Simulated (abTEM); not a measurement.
# Monolayer TaS₂ in a transmission electron microscope

Monolayer TaS₂, with a = 3.343 Å in the plane. Simulated picture (abTEM, multislice) for a parallel beam of 80 keV electrons through the single layer, with a spherical aberration of 10 µm and a 35 mrad aperture. Underfocus counts as positive. On the right, the intensity at the marked columns in five pictures at separate settings of the focus.

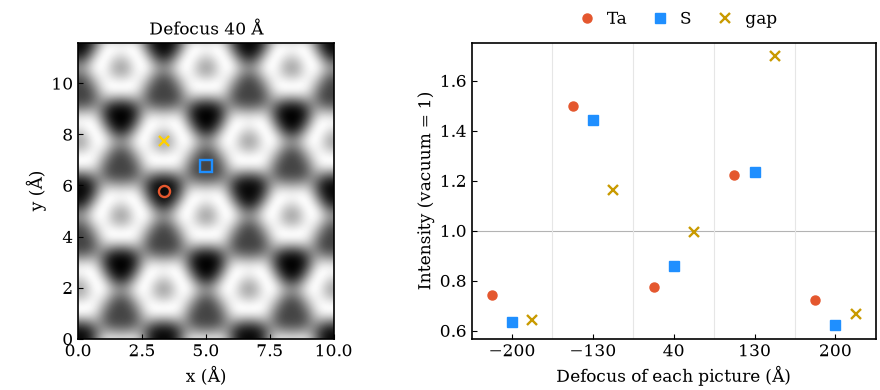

The S column is dark at a defocus of 200 Å (0.62 of the vacuum level) and bright at −130 Å (1.44). So a spot's brightness alone doesn't tell whether an atom sits there. In the picture shown, the darkest of these places is the Ta column (0.78) and the brightest the gap (1.00).

The run (abTEM, HRTEM image, TaS2) took 9.2 s on 1 thread of Arm Neoverse N1, shared host.
